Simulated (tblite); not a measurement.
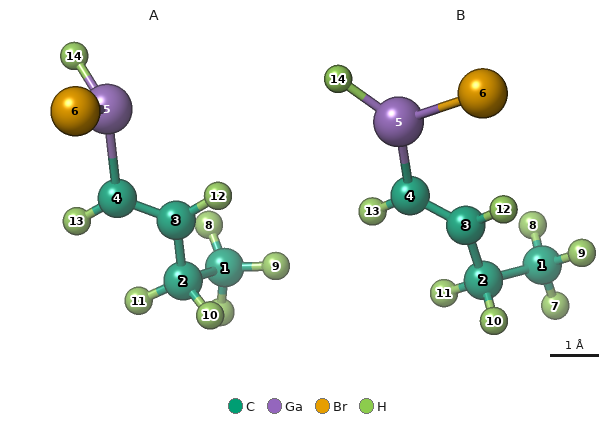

Two geometries of C4H8BrGa, drawn at one scale. One is the start of a relaxation, the other its converged end. Style: ball-and-stick. Shown from a free direction.

These are results of tblite 0.8.0, GFN2-xTB geometry optimisation, gas phase, not measurements. 

Q: Which geometry has the lower energy?

A: Structure B is the relaxed one. Br6 moves most after the best rigid fit: 2.50 Å. Largest moves by element: Br 2.50 Å, H 1.35 Å, Ga 0.43 Å, C 0.38 Å. Among the contacts that change: Ga5–Br6 2.652 → 2.285 Å, C4–Ga5 2.196 → 2.006 Å, Ga5–H14 1.491 → 1.577 Å, C1–H7 1.139 → 1.087 Å. Among the angles between lasting bonds that change: C4–Ga5–H14 117.1° → 128.7°, C2–C3–C4 116.7° → 125.8°, C2–C3–H12 120.5° → 114.1°. Over 149 geometry steps the energy falls by 1.275 eV.

The GFN2-xTB geometry optimisation behind this (14 atoms in its input) took 1.6 s (wall time) on one thread of Arm Neoverse N1, with a peak memory of 0.18 GiB. The host was shared with other jobs.
